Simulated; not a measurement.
## Run report: CuO$_{3}$, single-point calculation (part 1 of 2)

- system: CuO$_{3}$ (Cmcm, 8 atoms in the cell)
- method: DFT PBE, scalar-relativistic, plane waves, PAW, spin-polarised

The structure was made by swapping elements on the sites of another compound; it need not be a known phase. It belongs to a series of runs on one base structure; here: TmCd3 type (Cmcm, No. 63). Figures and captions count atoms from 1; the log counts them from 0 in places.

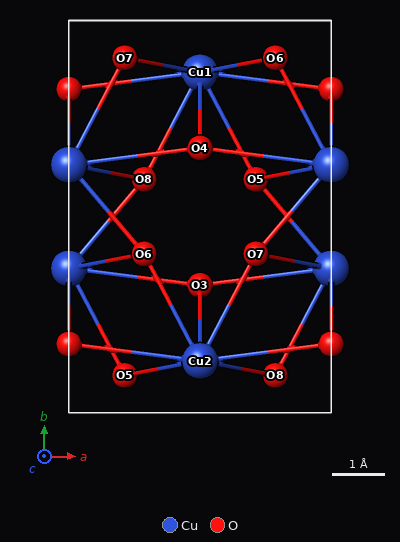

Fig. 1: The structure as given in the input (ball-and-stick view of the cell 2 times as large as that of the calculation, set on its symmetry axes, along the c axis; atoms are numbered from 1 in the order of the input).

### The input
```yaml
crystal:
  lattice:
    - [2.5470397757, -3.8071126705, 0.0]
    - [2.5470397757, 3.8071126705, 0.0]
    - [0.0, 0.0, 3.4388443543]
  atoms:
    - { symbol: Cu, position: [0.6321, 0.3679, 0.25], spin: 1.0 }
    - { symbol: Cu, position: [0.3679, 0.6321, 0.75], spin: 1.0 }
    - { symbol: O, position: [0.1751, 0.8249, 0.25] }
    - { symbol: O, position: [0.8249, 0.1751, 0.75] }
    - { symbol: O, position: [0.1179, 0.3079, 0.25] }
    - { symbol: O, position: [0.8821, 0.6921, 0.75] }
    - { symbol: O, position: [0.3079, 0.1179, 0.75] }
    - { symbol: O, position: [0.6921, 0.8821, 0.25] }
basis:
  ecutwfc: 420
kpoints:
  mp_grid: { grid: [4, 4, 6] }
hamiltonian:
  xc: pbe
scf:
  occupations: { method: gaussian, width: 0.1 }
  lower_state_search: "off"
output:
  forces: true
  stress: true
  eigenvalues: true
  populations: true
magnetization:
  spin_polarized: true
```

Command:
```bash
dft run input.yaml --threads 1 --pin off --max-ram 2560MiB --backend cpu --events-out ev --progress --plain --runs-dir out
```

### The program's output
```
Engine: dft, x86_64-unknown-linux-gnu
Pseudopotentials: kind: paw
Pseudopotential: Cu, paw, valence charge 19, recommended cutoff 420 eV (normal), Cu.paw
Pseudopotential: O, paw, valence charge 6, recommended cutoff 420 eV (normal), O.paw
Functional definition: PBE
  parameter kappa = 0.804
  parameter beta = 0.06672455060314922
  exchange = pbe_x(kappa = kappa, mu = beta*pi^2/3)
  correlation = pbe_c(beta = beta)
Crystal: 8 atoms, lattice volume = 66.692 Å³
Basis set: ecut = 420 eV, 1311 PW (Γ), exchange–correlation on 64×64×48 points (8 copies of the dense FFT grid, shifted against one another)
Bands: 46, of which v1, the nominal top of the filled ones, is band 37 counted from 1 (36 counted from 0)
Symmetry: 8 space group operations
Space group: Cmcm (ITA 63), of the structure as read, at distance tolerance 4.1e-5 Å
Magnetic group: BNS 63.457 (UNI 555), of the structure as read, at distance tolerance 4.1e-5 Å
k-points: 28 of 96
Non-local potential: Cu, projectors of the file, l = 0: 3, l = 1: 2, l = 2: 3, l = 3: 1
Non-local potential: O, projectors of the file, l = 0: 2, l = 1: 2, l = 2: 1
PAW form: soft (Blöchl's): semilocal exchange-correlation on the pseudo side does not see the compensation charge
PAW one-centre angular grid: Cu, 590 points (default); XC on 64 Gauss nodes
PAW one-centre angular grid: O, 110 points (default); XC on 64 Gauss nodes
Initial density: superposition of atomic densities (chi_scale 0.1, normalization cell, long waves kept (reshape's long-wave potential 0.16 eV rms))
Starting moments: Σ|m| = 2 μB on 2 of 8 sites
Initial wavefunctions: pseudopotential atomic-orbital guess
Functional: x = pbe(κ = 0.804, μ = 0.2195149727645171), c = pbe(β = 0.06672455060314922)
SCF iter   1: F=—  HF=-16637.485478 eV  |F-HF|=—  |Δ(HF+E_count)|=         —  Δρ=1.95e-1 (↑7.32e-2 ↓1.95e-1)  dr2=4.35e1  dr2_m=4.21e0  M=0.118 μB ∫|m|=0.143 μB  β_m=0.30  ethr=3.10e-3  ⟨swp⟩=5.6  Hψ=8512  notcnv=0
preconditioner: auto → Kerker (q_TF=auto, 2.776 Å⁻¹)  [metal: Δε(μ)=0.002 eV  Ē_g=11.240 eV  σ=0.100 eV  W_gap=0.01  n_scr=26 (ndim 8)  ℏωp=34.6 eV  f_vac=0.000  D(μ)=6.37/eV (n_scr^D=78)]
spin=Collinear: Kerker preconditioning applied to the charge; magnetization (m = ρ↑ − ρ↓) channel mixes plain (no charge-response kernel on spin).
SCF iter   2: F=—  HF=-16631.066788 eV  |F-HF|=—  |Δ(HF+E_count)|=    6.42e0  Δρ=9.03e-2 (↑6.05e-2 ↓9.03e-2)  dr2=1.09e1  dr2_m=1.69e0  M=0.309 μB ∫|m|=0.333 μB  β_m=0.30  ethr=3.10e-3  ⟨swp⟩=3.0  Hψ=5711  notcnv=0  defer=134
SCF iter   3: F=—  HF=-16629.963100 eV  |F-HF|=—  |Δ(HF+E_count)|=    1.10e0  Δρ=5.49e-2 (↑4.61e-2 ↓5.49e-2)  dr2=5.81e0  dr2_m=8.02e-1  M=0.357 μB ∫|m|=0.377 μB  β_m=0.30  ethr=3.10e-3  ⟨swp⟩=3.3  Hψ=4848  notcnv=0  defer=134
SCF iter   4: F=—  HF=-16629.474838 eV  |F-HF|=—  |Δ(HF+E_count)|=   4.88e-1  Δρ=4.80e-2 (↑4.80e-2 ↓1.77e-2)  dr2=1.18e0  dr2_m=2.74e-1  M=0.544 μB ∫|m|=0.556 μB  β_m=0.30  ethr=3.10e-3  ⟨swp⟩=2.4  Hψ=3516  notcnv=0  defer=129
SCF iter   5: F=—  HF=-16630.803782 eV  |F-HF|=—  |Δ(HF+E_count)|=    1.33e0  Δρ=8.21e-2 (↑3.79e-2 ↓8.21e-2)  dr2=9.14e0  dr2_m=3.73e-1  M=0.276 μB ∫|m|=0.299 μB  β_m=0.30  ethr=1.60e-3  ⟨swp⟩=2.2  Hψ=5137  notcnv=0  defer=127
SCF iter   6: F=—  HF=-16630.558051 eV  |F-HF|=—  |Δ(HF+E_count)|=   2.46e-1  Δρ=9.96e-2 (↑9.79e-2 ↓9.96e-2)  dr2=2.26e1  dr2_m=2.82e-3  M=0.667 μB ∫|m|=0.675 μB  β_m=1.00  ethr=1.60e-3  ⟨swp⟩=3.3  Hψ=5158  notcnv=0  defer=132
SCF iter   7: F=—  HF=-16629.718383 eV  |F-HF|=—  |Δ(HF+E_count)|=   8.40e-1  Δρ=3.56e-2 (↑8.81e-3 ↓3.56e-2)  dr2=1.09e0  dr2_m=1.38e-1  M=0.482 μB ∫|m|=0.497 μB  β_m=0.30  ethr=1.60e-3  ⟨swp⟩=2.3  Hψ=4203  notcnv=0  defer=103
SCF iter   8: F=—  HF=-16629.670305 eV  |F-HF|=—  |Δ(HF+E_count)|=   4.81e-2  Δρ=3.12e-2 (↑3.12e-2 ↓1.68e-2)  dr2=1.40e0  dr2_m=3.36e-2  M=0.620 μB ∫|m|=0.630 μB  β_m=0.30  ethr=1.48e-3  ⟨swp⟩=2.1  Hψ=3419  notcnv=0  defer=129
SCF iter   9: F=—  HF=-16629.607852 eV  |F-HF|=—  |Δ(HF+E_count)|=   6.25e-2  Δρ=1.31e-2 (↑6.35e-3 ↓1.31e-2)  dr2=6.14e-2  dr2_m=4.51e-2  M=0.630 μB ∫|m|=0.640 μB  β_m=0.30  ethr=1.48e-3  ⟨swp⟩=2.0  Hψ=2939  notcnv=0  defer=130
SCF iter  10: F=—  HF=-16629.632468 eV  |F-HF|=—  |Δ(HF+E_count)|=   2.46e-2  Δρ=1.82e-2 (↑3.57e-3 ↓1.82e-2)  dr2=2.36e-1  dr2_m=3.70e-2  M=0.660 μB ∫|m|=0.671 μB  β_m=0.30  ethr=8.30e-5  ⟨swp⟩=1.1  Hψ=2858  notcnv=0  defer=126
SCF iter  11: F=—  HF=-16629.635133 eV  |F-HF|=—  |Δ(HF+E_count)|=   2.67e-3  Δρ=1.54e-2 (↑3.64e-3 ↓1.54e-2)  dr2=1.84e-1  dr2_m=2.65e-2  M=0.722 μB ∫|m|=0.732 μB  β_m=0.30  ethr=8.30e-5  ⟨swp⟩=1.0  Hψ=2450  notcnv=0  defer=126
Mixer restart at iter 11: flushing history
spin-set hold released at iteration 11 (site moments contracting): the magnetisation degrees of freedom join the quasi-Newton model from the next iteration; the mixer history was flushed
SCF iter  12: F=—  HF=-16629.637844 eV  |F-HF|=—  |Δ(HF+E_count)|=   2.71e-3  Δρ=1.16e-2 (↑1.16e-2 ↓3.58e-3)  dr2=8.24e-2  dr2_m=2.03e-2  M=0.817 μB ∫|m|=0.826 μB  β_m=0.27  ethr=8.30e-5  ⟨swp⟩=2.0  Hψ=3588  notcnv=0  defer=126
SCF iter  13: F=—  HF=-16629.631872 eV  |F-HF|=—  |Δ(HF+E_count)|=   5.97e-3  Δρ=9.80e-3 (↑3.76e-3 ↓9.80e-3)  dr2=5.34e-2  dr2_m=2.02e-2  M=0.853 μB ∫|m|=0.862 μB  β_m=0.12  ethr=8.30e-5  ⟨swp⟩=2.0  Hψ=3763  notcnv=0  defer=124
SCF iter  14: F=—  HF=-16629.633123 eV  |F-HF|=—  |Δ(HF+E_count)|=   1.25e-3  Δρ=6.73e-3 (↑5.58e-3 ↓6.73e-3)  dr2=1.27e-2  dr2_m=2.04e-2  M=0.942 μB ∫|m|=0.951 μB  β_m=0.22  ethr=7.22e-5  ⟨swp⟩=1.0  Hψ=2735  notcnv=0  defer=124
SCF iter  15: F=—  HF=-16629.642862 eV  |F-HF|=—  |Δ(HF+E_count)|=   9.74e-3  Δρ=7.02e-3 (↑7.02e-3 ↓5.33e-3)  dr2=5.08e-3  dr2_m=2.19e-2  M=1.181 μB ∫|m|=1.191 μB  β_m=0.65  ethr=1.72e-5  ⟨swp⟩=2.0  Hψ=3402  notcnv=0  defer=124
SCF iter  16: F=—  HF=-16629.661083 eV  |F-HF|=—  |Δ(HF+E_count)|=   1.82e-2  Δρ=6.20e-3 (↑6.20e-3 ↓5.61e-3)  dr2=3.64e-4  dr2_m=2.12e-2  M=1.506 μB ∫|m|=1.522 μB  β_m=0.35  ethr=6.86e-6  ⟨swp⟩=2.0  Hψ=4080  notcnv=0  defer=124
SCF iter  17: F=—  HF=-16629.673377 eV  |F-HF|=—  |Δ(HF+E_count)|=   1.23e-2  Δρ=5.83e-3 (↑5.02e-3 ↓5.83e-3)  dr2=7.61e-3  dr2_m=1.61e-2  M=1.694 μB ∫|m|=1.717 μB  β_m=0.12  ethr=4.92e-7  ⟨swp⟩=2.6  Hψ=4911  notcnv=0  defer=124
SCF iter  18: F=—  HF=-16629.678882 eV  |F-HF|=—  |Δ(HF+E_count)|=   5.50e-3  Δρ=4.71e-3 (↑4.44e-3 ↓4.71e-3)  dr2=1.65e-3  dr2_m=1.25e-2  M=1.808 μB ∫|m|=1.837 μB  β_m=0.06  ethr=4.92e-7  ⟨swp⟩=2.1  Hψ=4569  notcnv=0  defer=124
SCF iter  19: F=—  HF=-16629.686086 eV  |F-HF|=—  |Δ(HF+E_count)|=   7.20e-3  Δρ=3.63e-3 (↑3.16e-3 ↓3.63e-3)  dr2=1.99e-3  dr2_m=6.62e-3  M=1.979 μB ∫|m|=2.013 μB  β_m=0.07  ethr=4.92e-7  ⟨swp⟩=2.3  Hψ=4428  notcnv=0  defer=124
SCF iter  20: F=—  HF=-16629.698047 eV  |F-HF|=—  |Δ(HF+E_count)|=   1.20e-2  Δρ=3.90e-3 (↑1.54e-3 ↓3.90e-3)  dr2=7.88e-3  dr2_m=2.92e-3  M=2.621 μB ∫|m|=2.681 μB  β_m=0.20  ethr=4.92e-7  ⟨swp⟩=3.1  Hψ=6386  notcnv=0  defer=119
SCF iter  21: F=—  HF=-16629.697240 eV  |F-HF|=—  |Δ(HF+E_count)|=   8.06e-4  Δρ=3.73e-3 (↑2.13e-3 ↓3.73e-3)  dr2=2.69e-3  dr2_m=4.18e-3  M=2.922 μB ∫|m|=2.991 μB  β_m=0.60  ethr=4.92e-7  ⟨swp⟩=2.9  Hψ=5039  notcnv=0  defer=110
SCF iter  22: F=—  HF=-16629.699719 eV  |F-HF|=—  |Δ(HF+E_count)|=   2.48e-3  Δρ=3.84e-3 (↑2.90e-3 ↓3.84e-3)  dr2=1.35e-2  dr2_m=2.66e-3  M=2.950 μB ∫|m|=3.021 μB  β_m=0.80  ethr=4.92e-7  ⟨swp⟩=2.2  Hψ=4711  notcnv=0  defer=98  recentre
SCF iter  23: F=—  HF=-16629.700807 eV  |F-HF|=—  |Δ(HF+E_count)|=   1.09e-3  Δρ=4.78e-3 (↑1.84e-3 ↓4.78e-3)  dr2=1.79e-2  dr2_m=3.90e-3  M=3.129 μB ∫|m|=3.204 μB  β_m=0.77  ethr=4.92e-7  ⟨swp⟩=2.5  Hψ=4907  notcnv=0  defer=98
SCF iter  24: F=—  HF=-16629.701927 eV  |F-HF|=—  |Δ(HF+E_count)|=   1.12e-3  Δρ=1.86e-3 (↑1.86e-3 ↓1.75e-3)  dr2=3.85e-3  dr2_m=8.88e-4  M=2.955 μB ∫|m|=3.023 μB  β_m=0.77  ethr=4.92e-7  ⟨swp⟩=2.7  Hψ=4546  notcnv=0  defer=98
SCF iter  25: F=—  HF=-16629.702722 eV  |F-HF|=—  |Δ(HF+E_count)|=   7.95e-4  Δρ=1.21e-3 (↑6.21e-4 ↓1.21e-3)  dr2=9.38e-4  dr2_m=3.42e-4  M=3.029 μB ∫|m|=3.100 μB  β_m=0.89  ethr=4.92e-7  ⟨swp⟩=2.1  Hψ=4459  notcnv=0  defer=96
SCF iter  26: F=—  HF=-16629.703148 eV  |F-HF|=—  |Δ(HF+E_count)|=   4.26e-4  Δρ=7.75e-4 (↑5.94e-4 ↓7.75e-4)  dr2=5.56e-4  dr2_m=1.61e-4  M=3.088 μB ∫|m|=3.160 μB  β_m=0.94  ethr=4.92e-7  ⟨swp⟩=2.0  Hψ=4108  notcnv=0  defer=95
SCF iter  27: F=—  HF=-16629.703391 eV  |F-HF|=—  |Δ(HF+E_count)|=   2.43e-4  Δρ=5.88e-4 (↑1.97e-4 ↓5.88e-4)  dr2=2.61e-4  dr2_m=5.79e-5  M=3.217 μB ∫|m|=3.293 μB  β_m=0.97  ethr=4.92e-7  ⟨swp⟩=2.1  Hψ=4173  notcnv=0  defer=95
SCF iter  28: F=—  HF=-16629.703426 eV  |F-HF|=—  |Δ(HF+E_count)|=   3.45e-5  Δρ=2.63e-4 (↑1.48e-4 ↓2.63e-4)  dr2=4.90e-5  dr2_m=1.54e-5  M=3.207 μB ∫|m|=3.282 μB  β_m=0.99  ethr=3.52e-7  ⟨swp⟩=2.4  Hψ=3979  notcnv=0  defer=94
SCF iter  29: F=—  HF=-16629.703446 eV  |F-HF|=—  |Δ(HF+E_count)|=   2.05e-5  Δρ=2.26e-4 (↑1.60e-4 ↓2.26e-4)  dr2=7.45e-5  dr2_m=2.43e-6  M=3.224 μB ∫|m|=3.300 μB  β_m=0.99  ethr=6.63e-8  ⟨swp⟩=2.0  Hψ=4044  notcnv=0  defer=94
SCF iter  30: F=—  HF=-16629.703444 eV  |F-HF|=—  |Δ(HF+E_count)|=   2.23e-6  Δρ=4.61e-5 (↑4.09e-5 ↓4.61e-5)  dr2=3.28e-6  dr2_m=2.45e-7  M=3.223 μB ∫|m|=3.299 μB  β_m=0.99  ethr=6.63e-8  ⟨swp⟩=2.2  Hψ=3573  notcnv=0  defer=94
SCF iter  31: F=—  HF=-16629.703444 eV  |F-HF|=—  |Δ(HF+E_count)|=   1.62e-7  Δρ=2.12e-5 (↑2.12e-5 ↓2.05e-5)  dr2=9.26e-7  dr2_m=2.72e-8  M=3.221 μB ∫|m|=3.297 μB  β_m=1.00  ethr=4.44e-9  ⟨swp⟩=1.9  Hψ=3400  notcnv=0  defer=94
SCF iter  32: F=—  HF=-16629.703444 eV  |F-HF|=—  |Δ(HF+E_count)|=   1.17e-9  Δρ=1.21e-5 (↑1.15e-5 ↓1.21e-5)  dr2=2.74e-7  dr2_m=1.28e-8  M=3.220 μB ∫|m|=3.297 μB  β_m=0.85  ethr=1.25e-9  ⟨swp⟩=1.0  Hψ=2460  notcnv=0  defer=94
SCF iter  33: F=-16629.703444 eV  HF=-16629.703444 eV  |F-HF|=8.50e-9  |Δ(HF+E_count)|=   2.22e-8  Δρ=2.86e-6 (↑2.83e-6 ↓2.86e-6)  dr2=1.27e-8  dr2_m=1.20e-9  M=3.220 μB ∫|m|=3.297 μB  ethr=1.35e-10  ⟨swp⟩=6.8  Hψ=10092  notcnv=0
SCF 1 converged in 33 iterations: F = -16629.703444 eV  dr2 = 1.27e-8
  greatest PAW one-centre occupation: 1.000 electrons in one spin orbital (limit 2), on the Cu atom at site 1 (counted from 0), in its partial waves of l = 0
```

Cost: the PBE single point behind this (8 atoms in its input) took 91 s on one thread (processor not recorded). The program was a development build.
